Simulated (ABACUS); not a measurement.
# Run report: NaLaMnMoO₆, band-structure run (part 1 of 3)

NaLaMnMoO₆ (20 atoms in the cell), computed with Kohn-Sham DFT of a periodic cell, PBEsol, unnamed-code NC PBE, spin-polarised (ABACUS 3.10.1).

The structure was built on a prototype by a generator; it need not be a known phase. It belongs to a series of runs on one base structure; here: bands on the converged density.

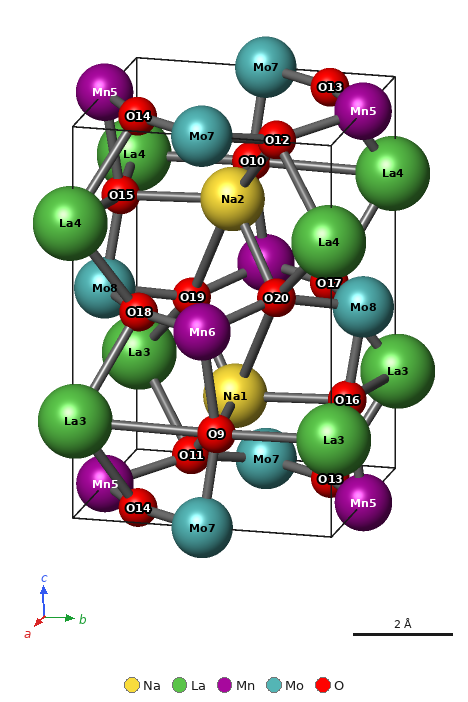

Figure 1. The input geometry (ball-and-stick view of the cell of the calculation, seen slightly off an axis; atoms are numbered from 1 in the order of the input). An atom can appear more than once, as a periodic image.

Input file:
```
INPUT_PARAMETERS
suffix              NaLaMnMoO6
calculation         nscf
basis_type          pw
pseudo_dir          ./
symmetry            -1
dft_functional      pbesol
ecutwfc             111.0
pseudo_rcut         7
nspin               2
nbands              113
ks_solver           dav
smearing_method     fd
smearing_sigma      0.00367493
scf_thr             1e-08
scf_nmax            100
mixing_type         broyden
mixing_beta         0.4
init_chg            file
pw_diag_thr         1e-07
out_band            1
kpar                8
```

File STRU:
```
ATOMIC_SPECIES
Na 22.9898 Na.upf
La 138.9055 La.upf
Mn 54.9380 Mn.upf
Mo 95.9500 Mo.upf
O 15.9990 O.upf

LATTICE_CONSTANT
10.2144050657

LATTICE_VECTORS
0.9999999290 0.0002627085 0.0002701087
0.0137995968 0.9998833752 -0.0021738204
0.0056260322 -0.0026511358 1.5208879949

ATOMIC_POSITIONS
Cartesian

Na
0.0
2
0.5145863256 0.5059411490 0.3792424109 1 1 1 mag 0
0.5048392324 0.4915537989 1.1397418723 1 1 1 mag 0

La
0.0
2
0.0136467125 0.0116689224 0.3802136646 1 1 1 mag 0
1.0057788455 0.9858260255 1.1387706186 1 1 1 mag 0

Mn
0.0
2
0.4999999645 0.0001313543 0.0001350544 1 1 1 mag 4
0.0097128145 0.4986161197 0.7593570872 1 1 1 mag 4

Mo
0.0
2
0.0068997984 0.4999416876 -0.0010869102 1 1 1 mag 1
0.5028129806 -0.0011942137 0.7605790518 1 1 1 mag 1

O
0.0
12
0.9565773533 0.5423094099 0.3526218077 1 1 1 mag 0
0.0628482047 0.4551855380 1.1663624755 1 1 1 mag 0
0.2853468465 0.2800031610 0.0729259821 1 1 1 mag 0
0.7340787115 0.7174917869 1.4460583011 1 1 1 mag 0
0.2217202989 0.7963908178 1.5184763034 1 1 1 mag 0
0.7977052591 0.2011041301 0.0005079798 1 1 1 mag 0
0.4613551908 0.0499319912 1.1140308316 1 1 1 mag 0
0.5580703672 0.9475629567 0.4049534516 1 1 1 mag 0
0.2147463738 0.7935071252 0.7572799063 1 1 1 mag 0
0.8046791842 0.2039878227 0.7617043769 1 1 1 mag 0
0.2864915112 0.2800332915 0.6864342912 1 1 1 mag 0
0.7329340468 0.7174616564 0.8325499920 1 1 1 mag 0
```

File KPT:
```
K_POINTS
14
Line
0.00000000 0.00000000 0.00000000 6 // G
-0.49305726 0.49305726 -0.50295744 6 // Y
-0.49434582 0.49434582 -0.49993120 6 // F
-0.49176870 0.49176870 0.49401632 6 // H
0.00000000 0.00000000 0.50000000 6 // Z
0.50000000 0.50000000 0.50000000 6 // I
0.49434582 0.50565418 0.49993120 1 // F1
0.49176870 0.50823130 -0.49401632 6 // H1
0.49305726 0.50694274 -0.49704256 6 // Y1
0.50000000 0.50000000 0.00000000 6 // X
0.00000000 0.00000000 0.00000000 6 // G
0.00000000 0.50000000 -0.50000000 1 // N
0.00000000 0.50000000 0.00000000 6 // M
0.00000000 0.00000000 0.00000000 1 // G
```

Run as:
```bash
OMP_NUM_THREADS=1 mpirun -np 8 abacus > log
```

What the program printed:
```
ABACUS v3.10.1

               Atomic-orbital Based Ab-initio Computation at UStc

 ------------------------------------------------------------------------------------

 READING GENERAL INFORMATION
                           global_out_dir = OUT.NaLaMnMoO6/
                           global_in_card = INPUT
                               pseudo_dir = ./
                              orbital_dir =
                                    DSIZE = 8
                                    GSIZE = 1

 READING UNITCELL INFORMATION
                                    ntype = 5
                  lattice constant (Bohr) = 10.2144
              lattice constant (Angstrom) = 5.40523

 READING ATOM TYPE 1
                               atom label = Na
                      L=0, number of zeta = 1
                      L=1, number of zeta = 1
                      L=2, number of zeta = 1
             number of atom for this type = 2
               magnetization of element 1 = 0

 READING ATOM TYPE 2
                               atom label = La
                      L=0, number of zeta = 1
                      L=1, number of zeta = 1
                      L=2, number of zeta = 1
             number of atom for this type = 2
               magnetization of element 2 = 0

 READING ATOM TYPE 3
                               atom label = Mn
                      L=0, number of zeta = 1
                      L=1, number of zeta = 1
                      L=2, number of zeta = 1
             number of atom for this type = 2
               magnetization of element 3 = 4

 READING ATOM TYPE 4
                               atom label = Mo
                      L=0, number of zeta = 1
                      L=1, number of zeta = 1
                      L=2, number of zeta = 1
             number of atom for this type = 2
               magnetization of element 4 = 1

 READING ATOM TYPE 5
                               atom label = O
                      L=0, number of zeta = 1
                      L=1, number of zeta = 1
                      L=2, number of zeta = 1
             number of atom for this type = 12
               magnetization of element 5 = 0

                        TOTAL ATOM NUMBER = 20
CARTESIAN COORDINATES ( UNIT =      10.214405065700 Bohr ).
    atom                   x                   y                   z     mag                  vx                  vy                  vz
tauc_Na1            0.5145863256        0.5059411490        0.3792424109  0.0000        0.0000000000        0.0000000000        0.0000000000
tauc_Na2            0.5048392324        0.4915537989        1.1397418723  0.0000        0.0000000000        0.0000000000        0.0000000000
tauc_La1            0.0136467125        0.0116689224        0.3802136646  0.0000        0.0000000000        0.0000000000        0.0000000000
tauc_La2            1.0057788455        0.9858260255        1.1387706186  0.0000        0.0000000000        0.0000000000        0.0000000000
tauc_Mn1            0.4999999645        0.0001313543        0.0001350544  4.0000        0.0000000000        0.0000000000        0.0000000000
tauc_Mn2            0.0097128145        0.4986161197        0.7593570872  4.0000        0.0000000000        0.0000000000        0.0000000000
tauc_Mo1            0.0068997984        0.4999416876       -0.0010869102  1.0000        0.0000000000        0.0000000000        0.0000000000
tauc_Mo2            0.5166125774        0.9986891615        0.7584052314  1.0000        0.0000000000        0.0000000000        0.0000000000
tauc_O1            0.9565773533        0.5423094099        0.3526218077  0.0000        0.0000000000        0.0000000000        0.0000000000
tauc_O2            0.0628482047        0.4551855380        1.1663624755  0.0000        0.0000000000        0.0000000000        0.0000000000
tauc_O3            0.2853468465        0.2800031610        0.0729259821  0.0000        0.0000000000        0.0000000000        0.0000000000
tauc_O4            0.7340787115        0.7174917869        1.4460583011  0.0000        0.0000000000        0.0000000000        0.0000000000
tauc_O5            0.2217202989        0.7963908178        1.5184763034  0.0000        0.0000000000        0.0000000000        0.0000000000
tauc_O6            0.7977052591        0.2011041301        0.0005079798  0.0000        0.0000000000        0.0000000000        0.0000000000
tauc_O7            0.4613551908        0.0499319912        1.1140308316  0.0000        0.0000000000        0.0000000000        0.0000000000
tauc_O8            0.5580703672        0.9475629567        0.4049534516  0.0000        0.0000000000        0.0000000000        0.0000000000
tauc_O9            0.2147463738        0.7935071252        0.7572799063  0.0000        0.0000000000        0.0000000000        0.0000000000
tauc_O10           0.8046791842        0.2039878227        0.7617043769  0.0000        0.0000000000        0.0000000000        0.0000000000
tauc_O11           0.2864915112        0.2800332915        0.6864342912  0.0000        0.0000000000        0.0000000000        0.0000000000
tauc_O12           0.7329340468        0.7174616564        0.8325499920  0.0000        0.0000000000        0.0000000000        0.0000000000

                          Volume (Bohr^3) = 1620.62
                             Volume (A^3) = 240.151

 Lattice vectors: (Cartesian coordinate: in unit of a_0)
                   +1        +0.000262709        +0.000270109
           +0.0137996           +0.999883         -0.00217382
          +0.00562603         -0.00265114            +1.52089
 Reciprocal vectors: (Cartesian coordinate: in unit of 2 pi/a_0)
                   +1          -0.0138094         -0.00372327
         -0.000263212            +1.00012         +0.00174434
         -0.000177976         +0.00143194           +0.657514
 The esolver type has been set to : ksdft_pw

                PAO radial cut off (Bohr) = 7

 Read in pseudopotential file is Na.upf
                     pseudopotential type = NC
          exchange-correlation functional = PBE
                 nonlocal core correction = 0
                        valence electrons = 9
                                     lmax = 1
                           number of zeta = 3
                     number of projectors = 4
                           L of projector = 0
                           L of projector = 0
                           L of projector = 1
                           L of projector = 1
 XC functional updated to : pbesol
          exchange-correlation functional = PBESOL
                PAO radial cut off (Bohr) = 7

 Read in pseudopotential file is La.upf
                     pseudopotential type = NC
          exchange-correlation functional = PBE
                 nonlocal core correction = 1
                        valence electrons = 11
                                     lmax = 3
                           number of zeta = 4
                     number of projectors = 8
                           L of projector = 0
                           L of projector = 0
                           L of projector = 1
                           L of projector = 1
                           L of projector = 2
                           L of projector = 2
                           L of projector = 3
                           L of projector = 3
 XC functional updated to : pbesol
          exchange-correlation functional = PBESOL
                PAO radial cut off (Bohr) = 7

 Read in pseudopotential file is Mn.upf
                     pseudopotential type = NC
          exchange-correlation functional = PBE
                 nonlocal core correction = 1
                        valence electrons = 15
                                     lmax = 2
                           number of zeta = 4
                     number of projectors = 6
                           L of projector = 0
                           L of projector = 0
                           L of projector = 1
                           L of projector = 1
                           L of projector = 2
                           L of projector = 2
 XC functional updated to : pbesol
          exchange-correlation functional = PBESOL
                PAO radial cut off (Bohr) = 7

 Read in pseudopotential file is Mo.upf
                     pseudopotential type = NC
          exchange-correlation functional = PBE
                 nonlocal core correction = 1
                        valence electrons = 14
                                     lmax = 3
                           number of zeta = 4
                     number of projectors = 7
                           L of projector = 0
                           L of projector = 0
                           L of projector = 1
                           L of projector = 1
                           L of projector = 2
                           L of projector = 2
                           L of projector = 3
 XC functional updated to : pbesol
          exchange-correlation functional = PBESOL
                PAO radial cut off (Bohr) = 7

 Read in pseudopotential file is O.upf
                     pseudopotential type = NC
          exchange-correlation functional = PBE
                 nonlocal core correction = 1
                        valence electrons = 6
                                     lmax = 2
                           number of zeta = 2
                     number of projectors = 5
                           L of projector = 0
                           L of projector = 0
                           L of projector = 1
                           L of projector = 1
                           L of projector = 2
 XC functional updated to : pbesol
          exchange-correlation functional = PBESOL
     initial pseudo atomic orbital number = 118
 The readin total magnetization is 10

 SETUP THE ELECTRONS NUMBER
            electron number of element Na = 9
      total electron number of element Na = 18
            electron number of element La = 11
      total electron number of element La = 22
            electron number of element Mn = 15
      total electron number of element Mn = 30
            electron number of element Mo = 14
      total electron number of element Mo = 28
             electron number of element O = 6
       total electron number of element O = 72
            AUTOSET number of electrons:  = 170
                           occupied bands = 85
                                   NBANDS = 113
                                   NLOCAL = 180

%%%%%%%%%%%%%%%%%%%%%%%%%%%%%%%%%%%%%%%%%%%%%%%%%%%%%%%%%%%%%%%%%%%%%%%%%%%%%%%%%%%%%%%%%%%%%%%%%%%%%%%%%%
 Warning: the number of valence electrons in pseudopotential > 1 for Na: [Ne] 3s1
 Warning: the number of valence electrons in pseudopotential > 3 for La: [Xe] 5d1 6s2
 Warning: the number of valence electrons in pseudopotential > 7 for Mn: [Ar] 3d5 4s2
 Warning: the number of valence electrons in pseudopotential > 6 for Mo: [Kr] 4d5 5s1
 Pseudopotentials with additional electrons can yield (more) accurate outcomes, but may be less efficient.
 If you're confident that your chosen pseudopotential is appropriate, you can safely ignore this warning.
%%%%%%%%%%%%%%%%%%%%%%%%%%%%%%%%%%%%%%%%%%%%%%%%%%%%%%%%%%%%%%%%%%%%%%%%%%%%%%%%%%%%%%%%%%%%%%%%%%%%%%%%%%

 SETUP THE PLANE WAVE BASIS
 energy cutoff for charge/potential (unit:Ry) = 444
            fft grid for charge/potential = [ 72, 72, 108 ]
                        fft grid division = [ 1, 1, 1 ]
        big fft grid for charge/potential = [ 72, 72, 108 ]
                                     nbxx = 559872
                                     nrxx = 559872

 SETUP PLANE WAVES FOR CHARGE/POTENTIAL
                    number of plane waves = 256073
                         number of sticks = 3689

 PARALLEL PW FOR CHARGE/POTENTIAL
     PROC   COLUMNS(POT)             PW
        1           3689         256073
 --------------- sum -------------------
        1           3689         256073
                            number of |g| = 128037
                                  max |g| = 1173.41
                                  min |g| = 0

----------- Double Check Mixing Parameters Begin ------------
mixing_type: broyden
mixing_beta: 0.4
mixing_gg0: 1
mixing_gg0_min: 0.1
mixing_beta_mag: 1.6
mixing_gg0_mag: 0
mixing_ndim: 8
----------- Double Check Mixing Parameters End ------------
```

Cost: the ABACUS run behind this (20 atoms in its input, one SCF iteration) took 19 min (wall time) on 8 MPI ranks of Intel Xeon at 2.6 GHz (Ice Lake). The host was shared, so the time is rough.
